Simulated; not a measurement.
**FH3Si···H2O: density, localisation and related maps**

Input

```
crystal:
  periodic: [false, false, false]
  atoms:
    - { symbol: Si, position_ang: [0.307673, 0.027998, -0.109982] }
    - { symbol: F, position_ang: [0.21476, -0.129836, 1.495677] }
    - { symbol: H, position_ang: [1.774788, 0.073211, -0.410236] }
    - { symbol: H, position_ang: [-0.31775, 1.298628, -0.572114] }
    - { symbol: H, position_ang: [-0.284666, -1.16406, -0.775569] }
    - { symbol: O, position_ang: [-2.4198, 0.071067, 0.822398] }
    - { symbol: H, position_ang: [-2.829024, -0.810677, 0.731619] }
    - { symbol: H, position_ang: [-1.896982, 0.003968, 1.661508] }
basis:
  gaussian: { orbitals: def2-mTZVP }
hamiltonian:
  xc: pbe
  dispersion: d4
relax:
  f_tol: 0.03
  max_steps: 50
output:
  orbitals: {}
```

Launched as:

```sh
dft run input.yaml --threads 1 --pin off --max-ram 2048MiB --backend cpu --events-out ev --progress --plain --runs-dir out
```

The fields are those of the run's last geometry, not of the input's.

Level of theory: RKS PBE-D4/def2-mTZVP.

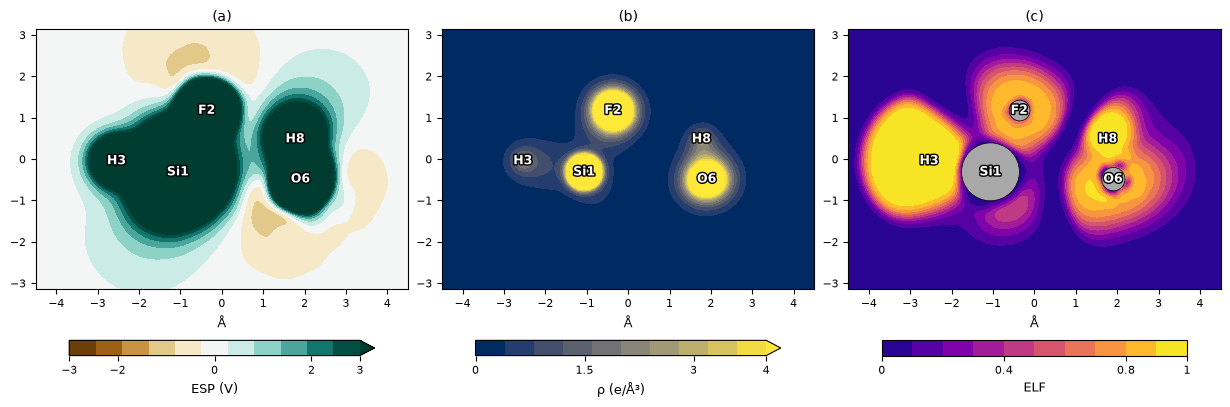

Figure 1. (a) electrostatic potential; (b) total electron density; (c) electron localisation function on the plane of atoms F2, Si1 and H3. Grey discs cover the atomic cores in the ELF map.

**Read the bonding off the picture.**

The section cuts through Si, F, H and O sites. Si1···O6 (2.98 Å): the density falls to about 0.08 e/Å³ on the way; the ELF dips to about 0.05 between them. Si–F (1.64 Å): the density is about 1 e/Å³ at the midpoint; the ELF peaks at about 0.85 in the valence shell of F, 0.6 Å from its nucleus, and is about 0.55 at the midpoint. O–H (0.98 Å): ρ at the midpoint is about 3.6 e/Å³; the ELF climbs to about 1 towards the hydrogen, as it does in any bond to H (a covalent bond by its length). Si–H (1.50 Å): ρ is about 0.79 e/Å³ halfway; the ELF climbs to about 1 towards the hydrogen. The ELF also peaks beside O6 and F2, away from the bonds: lone-pair regions. Outside the dense part of the complex the potential is most negative (−1.2 V) near O6.

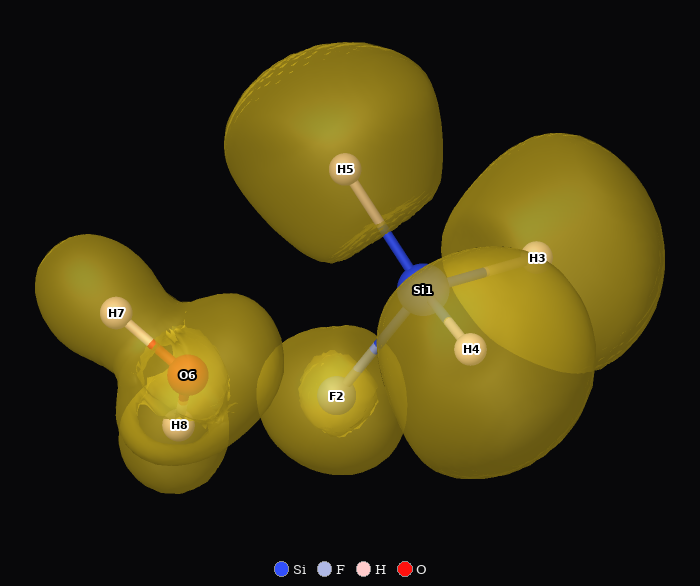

Figure 2. Isosurface of the electron localisation function at 0.75 (yellow), seen at a tilt. Only the valence region is drawn (cores and ρ < 0.01 e/Å³ removed).

**What do the ELF domains correspond to?**

The surface consists of three regions around hydrogen nuclei, one region wrapped around F (its lone pairs, merged into a ring or cap) and one joined region spread over several atoms (H, O), in which their bonds and any lone pairs are merged.

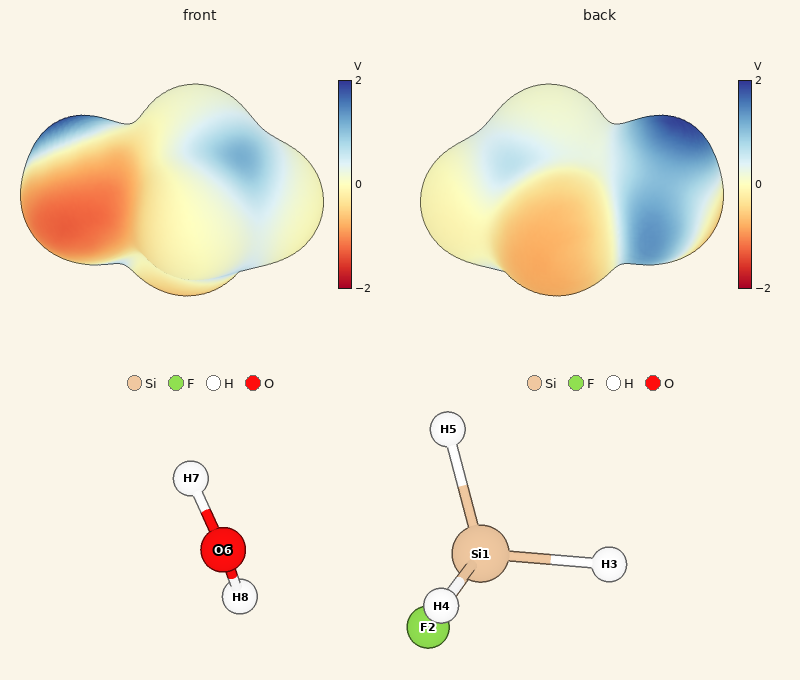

Figure 3. The molecular electrostatic potential painted on the density surface at 0.001 e/bohr³, seen from the front and from behind; the colour scale runs from red (negative) to blue (positive). The bare structure is drawn below in the same view.

**Where is the surface potential most negative and most positive?**

The most negative region (about −1.3 V) lies over O6, the most positive (about +1.9 V) over H7. O6 is a likely acceptor of a hydrogen bond.

Run time: the PBE-D4/def2-mTZVP relaxation behind this (8 atoms in its input) took 11 s on one thread of Arm Neoverse V1, with a peak memory of 0.13 GiB. The host was shared, and the program was a development build.
